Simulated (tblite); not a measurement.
Geometry relaxation of C5H10BFSi

The run: geometry relaxation of C5H10BFSi. Method and program: GFN2-xTB geometry optimisation, gas phase (tblite 0.8.0).

It belongs to a series of runs on one base structure; here: H on Si replaced by CH3.

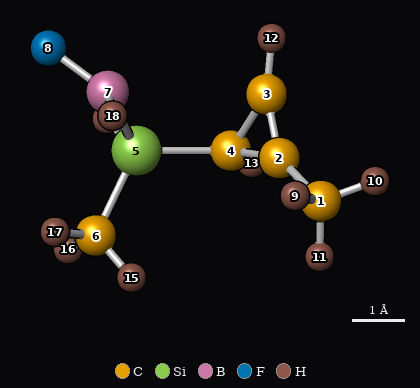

**Figure 1.** The structure as given in the input (ball-and-stick view, seen at a tilt; atoms are numbered from 1 in the order of the input). Bond lengths as drawn: B–F 1.45 Å, B–H 1.18 Å, B–Si 1.97 Å, C–C 1.32 to 1.52 Å, C–H 1.09 to 1.13 Å, C–Si 1.83 to 1.84 Å and H–Si 1.48 Å.

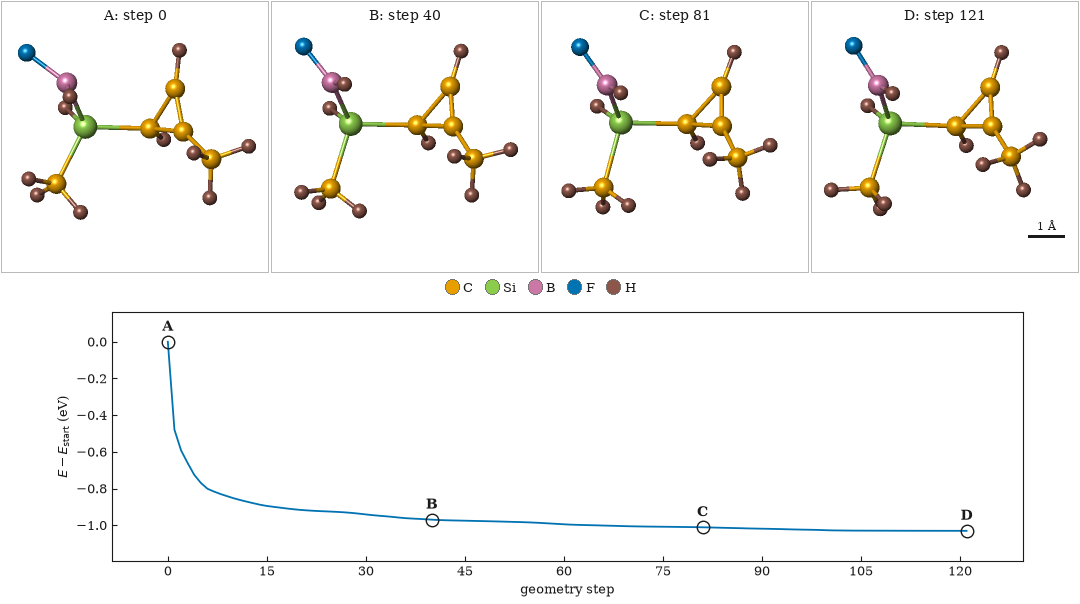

**Figure 2.** Frames of the relaxation (ball-and-stick view, seen at a tilt) above the curves, on which the letters mark them (steps are counted from 0).

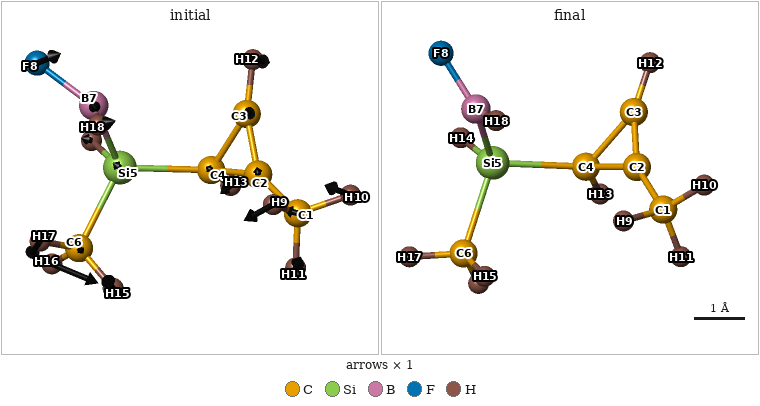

**Figure 3.** Before (left) and after (right) the relaxation, at one scale (ball-and-stick view, seen at a tilt). The black arrows give the displacements, at true length. The largest move after the best rigid fit is that of H16, 1.01 Å. By element the largest moves are H 1.01 Å, F 0.72 Å, C 0.31 Å, B 0.27 Å, Si 0.19 Å. Among the contacts that change: B7–F8 1.449 → 1.318 Å, Si5–C6 1.833 → 1.915 Å, C4–Si5 1.842 → 1.901 Å, C1–C2 1.515 → 1.464 Å. Among the angles that change: C1–C2–C4 152.5° → 141.6°, C1–C2–C3 143.5° → 153.5°, C4–Si5–C6 116.1° → 106.2°. After 121 geometry steps the energy has fallen by 1.030 eV. The largest force component goes from 3 to 0.007 eV/Å. (Atoms are counted from 1 in the order of the input.)

The input that produced these results follows, with the program's output.

**Input**
```
{"job": {"kind": "relax", "xc": "GFN2-xTB", "basis": "xTB"}, "charge": 0, "multiplicity": 1}
C      2.701800     0.750200    -0.105200
C      1.612500    -0.262000    -0.397100
C      1.061000    -0.978700    -1.357200
C      0.511400    -1.159800     0.013300
Si    -1.225200    -0.572800     0.189800
C     -1.622500     0.312400     1.745300
B     -1.775500     0.556400    -1.324300
F     -3.097600     0.280100    -1.848900
H      2.339900     1.731100    -0.484800
H      3.642700     0.445000    -0.620400
H      2.865400     0.884400     0.982200
H      0.944100    -1.288800    -2.399400
H      0.799000    -2.112700     0.547500
H     -2.082100    -1.783700     0.151600
H     -0.741300     0.703100     2.289800
H     -2.222600    -0.369400     2.409600
H     -2.283700     1.187800     1.500200
H     -1.435900     1.683800    -1.303700
```

The first line tells a small driver script what to run in tblite; the rest is the geometry in Å.

Launch command:
```bash
OMP_NUM_THREADS=1 python <driver script> task.json out
```

**The program's output**
```
step      E/eV     max force
  0    -636.30399    3.193
  1    -636.78299    1.650
  2    -636.89555    1.781
  3    -636.96481    1.140
  4    -637.02932    0.725
  5    -637.07323    0.597
  6    -637.10505    0.388
  7    -637.12060    0.343
  8    -637.13410    0.280
  9    -637.14583    0.251
 10    -637.15716    0.242
 11    -637.16692    0.202
 12    -637.17581    0.251
 13    -637.18433    0.233
 14    -637.19252    0.223
 15    -637.19885    0.216
 16    -637.20360    0.202
 17    -637.20808    0.194
 18    -637.21259    0.174
 19    -637.21674    0.150
 20    -637.22014    0.128
 21    -637.22286    0.128
 22    -637.22512    0.132
 23    -637.22697    0.109
 24    -637.22854    0.101
 25    -637.23012    0.122
 26    -637.23195    0.108
 27    -637.23426    0.140
 28    -637.23727    0.153
 29    -637.24101    0.168
 30    -637.24508    0.189
 31    -637.24892    0.150
 32    -637.25215    0.128
 33    -637.25507    0.174
 34    -637.25842    0.197
 35    -637.26214    0.163
 36    -637.26539    0.125
 37    -637.26755    0.128
 38    -637.26929    0.124
 39    -637.27141    0.146
 40    -637.27363    0.135
 41    -637.27546    0.101
 42    -637.27673    0.081
 43    -637.27764    0.069
 44    -637.27844    0.064
 45    -637.27923    0.066
 46    -637.28004    0.085
 47    -637.28088    0.087
 48    -637.28172    0.078
 49    -637.28257    0.070
 50    -637.28345    0.068
 51    -637.28443    0.078
 52    -637.28544    0.078
 53    -637.28645    0.084
 54    -637.28752    0.084
 55    -637.28886    0.101
 56    -637.29050    0.127
 57    -637.29250    0.125
 58    -637.29457    0.115
 59    -637.29669    0.122
 60    -637.29878    0.105
 61    -637.30059    0.114
 62    -637.30183    0.085
 63    -637.30280    0.069
 64    -637.30374    0.086
 65    -637.30461    0.098
 66    -637.30569    0.095
 67    -637.30665    0.087
 68    -637.30762    0.062
 69    -637.30866    0.074
 70    -637.30958    0.082
 71    -637.31029    0.068
 72    -637.31086    0.054
 73    -637.31136    0.051
 74    -637.31175    0.049
 75    -637.31213    0.046
 76    -637.31256    0.041
 77    -637.31302    0.043
 78    -637.31349    0.048
 79    -637.31396    0.046
 80    -637.31448    0.046
 81    -637.31513    0.060
 82    -637.31594    0.080
 83    -637.31687    0.070
 84    -637.31783    0.069
 85    -637.31867    0.089
 86    -637.31949    0.068
 87    -637.32038    0.055
 88    -637.32145    0.047
 89    -637.32207    0.056
 90    -637.32286    0.063
 91    -637.32348    0.057
 92    -637.32428    0.071
 93    -637.32512    0.088
 94    -637.32615    0.076
 95    -637.32708    0.096
 96    -637.32782    0.073
 97    -637.32842    0.077
 98    -637.32913    0.078
 99    -637.33014    0.075
100    -637.33143    0.079
101    -637.33219    0.066
102    -637.33248    0.098
103    -637.33300    0.044
104    -637.33324    0.039
105    -637.33339    0.043
106    -637.33348    0.049
107    -637.33357    0.024
108    -637.33370    0.019
109    -637.33375    0.019
110    -637.33385    0.019
111    -637.33394    0.016
112    -637.33404    0.016
113    -637.33411    0.020
114    -637.33417    0.018
115    -637.33423    0.013
116    -637.33428    0.013
117    -637.33432    0.012
118    -637.33436    0.016
119    -637.33440    0.015
120    -637.33443    0.010
121    -637.33446    0.009
```

**Trajectory as extended XYZ (Å, eV, eV/Å), 6 of the 122 frames kept, from step=0 to step=121**
```
18
Properties=species:S:1:pos:R:3:forces:R:3 step=0 energy=-636.30399
C     2.7018    0.7502   -0.1052   -0.8570  -0.2800   0.0940
C     1.6125   -0.2620   -0.3971    1.3220   0.5140  -1.6530
C     1.0610   -0.9787   -1.3572    1.0910   0.5140  -0.7650
C     0.5114   -1.1598    0.0133    0.2000  -1.7190   1.4160
Si   -1.2252   -0.5728    0.1898   -0.9120  -1.1220  -1.5540
C    -1.6225    0.3124    1.7453   -1.1340   1.1820   1.8770
B    -1.7755    0.5564   -1.3243   -2.9310  -0.0970   0.0220
F    -3.0976    0.2801   -1.8489    2.9950   0.7890   0.7760
H     2.3399    1.7311   -0.4848    0.4200  -0.5740   0.0470
H     3.6427    0.4450   -0.6204   -0.7710   0.3450   0.4420
H     2.8654    0.8844    0.9822    0.0040  -0.3140  -0.6160
H     0.9441   -1.2888   -2.3994    0.2110   0.2890   1.0300
H     0.7990   -2.1127    0.5475   -0.1860   0.7830  -0.3390
H    -2.0821   -1.7837    0.1516    0.0770  -0.1160   0.1510
H    -0.7413    0.7031    2.2898   -0.6410  -0.3030  -0.2080
H    -2.2226   -0.3694    2.4096    0.7330   0.8780  -0.4160
H    -2.2837    1.1878    1.5002    0.5830  -0.7420   0.4460
H    -1.4359    1.6838   -1.3037   -0.2030  -0.0280  -0.7500
18
Properties=species:S:1:pos:R:3:forces:R:3 step=24 energy=-637.22854
C     2.6118    0.7426   -0.1099    0.0130   0.0500   0.0320
C     1.6233   -0.2424   -0.5568    0.0450   0.0120  -0.0330
C     1.1550   -1.0554   -1.4487   -0.0440  -0.0210   0.0030
C     0.4817   -1.1156   -0.0846    0.0070  -0.0390   0.0200
Si   -1.3216   -0.5718    0.1687   -0.0570   0.0270  -0.0140
C    -1.6358    0.3213    1.8450    0.0290  -0.0200  -0.0170
B    -1.9194    0.6549   -1.2576    0.0550  -0.0110  -0.0330
F    -2.9744    0.3785   -1.9963   -0.0020   0.0280  -0.0200
H     2.3203    1.7460   -0.4175   -0.0550   0.0350  -0.0190
H     3.5866    0.5253   -0.5466   -0.0110   0.0020  -0.0180
H     2.6964    0.7290    0.9737    0.0090   0.0020   0.0620
H     1.1518   -1.4756   -2.4225   -0.0030  -0.0080  -0.0110
H     0.7759   -1.9635    0.5349    0.0210  -0.0630   0.0760
H    -2.0211   -1.8745    0.2638   -0.0580   0.0460  -0.0140
H    -0.7176    0.6629    2.3127    0.0030  -0.0320  -0.0110
H    -2.1411   -0.3365    2.5456    0.0570   0.0200   0.0140
H    -2.2722    1.1931    1.7033    0.0330  -0.0400   0.0250
H    -1.4084    1.6880   -1.5188   -0.0440   0.0110  -0.0420
18
Properties=species:S:1:pos:R:3:forces:R:3 step=48 energy=-637.28172
C     2.4652    0.7857   -0.0729   -0.0150  -0.0010   0.0090
C     1.5729   -0.2898   -0.5154   -0.0120   0.0090   0.0130
C     1.1698   -1.1637   -1.3814   -0.0110  -0.0010  -0.0410
C     0.4048   -1.1510   -0.0726    0.0240   0.0000   0.0470
Si   -1.3729   -0.4971    0.1080    0.0370  -0.0450   0.0310
C    -1.4628    0.2805    1.8630    0.0110  -0.0070   0.0190
B    -1.8645    0.7190   -1.3662   -0.0470   0.0200   0.0030
F    -2.8914    0.4006   -2.1284   -0.0170   0.0020  -0.0320
H     2.0321    1.7546   -0.3242   -0.0280   0.0040   0.0090
H     3.4367    0.7069   -0.5596   -0.0110  -0.0040  -0.0170
H     2.6000    0.7432    1.0065    0.0120   0.0030   0.0180
H     1.2385   -1.6378   -2.3274    0.0060  -0.0330  -0.0280
H     0.6520   -1.9531    0.6271    0.0120  -0.0120   0.0030
H    -2.2222   -1.7127    0.1325    0.0010   0.0270   0.0410
H    -0.4840    0.6174    2.1930   -0.0150   0.0310  -0.0470
H    -1.8046   -0.4495    2.5904   -0.0110   0.0030  -0.0250
H    -2.1374    1.1316    1.9143    0.0040  -0.0390  -0.0270
H    -1.3409    1.7215   -1.6982    0.0610   0.0420   0.0230
18
Properties=species:S:1:pos:R:3:forces:R:3 step=73 energy=-637.31136
C     2.3194    0.7974   -0.0760    0.0080   0.0130   0.0050
C     1.5301   -0.3567   -0.5109    0.0290  -0.0010   0.0310
C     1.1835   -1.2699   -1.3605   -0.0150   0.0040  -0.0220
C     0.3925   -1.2556   -0.0643   -0.0060   0.0040   0.0000
Si   -1.3700   -0.5552    0.0901    0.0210  -0.0080   0.0020
C    -1.4076    0.3003    1.8059    0.0140   0.0040   0.0270
B    -1.7446    0.7633   -1.3292   -0.0060   0.0270  -0.0340
F    -2.7277    0.5779   -2.1869    0.0040  -0.0130   0.0020
H     1.7224    1.7051   -0.1759   -0.0190  -0.0010   0.0020
H     3.2214    0.9062   -0.6761    0.0070  -0.0140  -0.0120
H     2.5932    0.6927    0.9735    0.0170  -0.0140  -0.0030
H     1.3050   -1.7695   -2.2898   -0.0250  -0.0070   0.0270
H     0.6532   -2.0299    0.6620   -0.0100   0.0290  -0.0210
H    -2.3021   -1.7002    0.1537    0.0020  -0.0200   0.0100
H    -0.4842    0.8490    1.9762   -0.0500  -0.0010   0.0110
H    -1.5080   -0.4263    2.6063    0.0110   0.0210  -0.0110
H    -2.2295    1.0064    1.8958    0.0070  -0.0450   0.0050
H    -1.1556    1.7714   -1.5058    0.0110   0.0210  -0.0190
18
Properties=species:S:1:pos:R:3:forces:R:3 step=97 energy=-637.32842
C     2.3687    0.7692   -0.1021   -0.0030   0.0130  -0.0060
C     1.5558   -0.3743   -0.5133   -0.0300   0.0120  -0.0150
C     1.1605   -1.2785   -1.3506   -0.0100  -0.0120   0.0140
C     0.3962   -1.2247   -0.0378   -0.0010  -0.0010   0.0140
Si   -1.3596   -0.5072    0.1033    0.0030   0.0080   0.0180
C    -1.4732    0.3013    1.8383   -0.0400   0.0020   0.0280
B    -1.6937    0.7922   -1.3489   -0.0210   0.0270   0.0010
F    -2.6489    0.5757   -2.2309    0.0170  -0.0070   0.0100
H     1.7301    1.6529   -0.0698    0.0420   0.0480   0.0130
H     3.1859    0.9403   -0.8008    0.0090   0.0140   0.0160
H     2.7696    0.6083    0.8989    0.0120  -0.0020  -0.0250
H     1.2342   -1.7829   -2.2815    0.0010  -0.0230   0.0180
H     0.6483   -1.9931    0.6960   -0.0260  -0.0270  -0.0170
H    -2.2846   -1.6613    0.1340   -0.0050  -0.0050  -0.0010
H    -0.7187    1.0734    1.9754   -0.0230  -0.0730  -0.0090
H    -1.3367   -0.4446    2.6167    0.0470   0.0550  -0.0260
H    -2.4429    0.7645    2.0063    0.0210  -0.0220  -0.0370
H    -1.0997    1.7951   -1.5449    0.0060  -0.0080   0.0030
18
Properties=species:S:1:pos:R:3:forces:R:3 step=121 energy=-637.33446
C     2.4014    0.7631   -0.1237    0.0010  -0.0010  -0.0030
C     1.5449   -0.3571   -0.5156    0.0010  -0.0010  -0.0030
C     1.1436   -1.2783   -1.3317    0.0040  -0.0070   0.0020
C     0.3874   -1.1998   -0.0169    0.0000  -0.0020  -0.0020
Si   -1.3767   -0.5017    0.1059   -0.0010   0.0070   0.0000
C    -1.5182    0.2918    1.8425    0.0030  -0.0040   0.0000
B    -1.6799    0.8073   -1.3441   -0.0030   0.0040  -0.0030
F    -2.6037    0.5922   -2.2588    0.0000   0.0000   0.0020
H     1.7942    1.6603    0.0014    0.0030   0.0020   0.0040
H     3.1674    0.9511   -0.8745   -0.0010  -0.0020  -0.0020
H     2.8803    0.5474    0.8318    0.0020   0.0070   0.0000
H     1.2105   -1.8082   -2.2486    0.0040  -0.0030   0.0010
H     0.6393   -1.9623    0.7235   -0.0040  -0.0020   0.0010
H    -2.2895   -1.6662    0.1121   -0.0010   0.0000  -0.0010
H    -0.8745    1.1621    1.9343    0.0000   0.0050   0.0010
H    -1.2284   -0.4127    2.6149    0.0020  -0.0070   0.0060
H    -2.5339    0.6112    2.0560   -0.0040   0.0030  -0.0070
H    -1.0732    1.8061   -1.5202   -0.0070   0.0020   0.0040
```

**Key numbers**

```csv
quantity,value
outcome,converged
total energy,−637.3345 eV
hardware,"1 CPU thread, shared host"
wall time,3.1 s
peak memory,0.18 GiB
```

Hardware: one thread of Intel Xeon at 2.5 GHz. The machine was shared with other jobs.
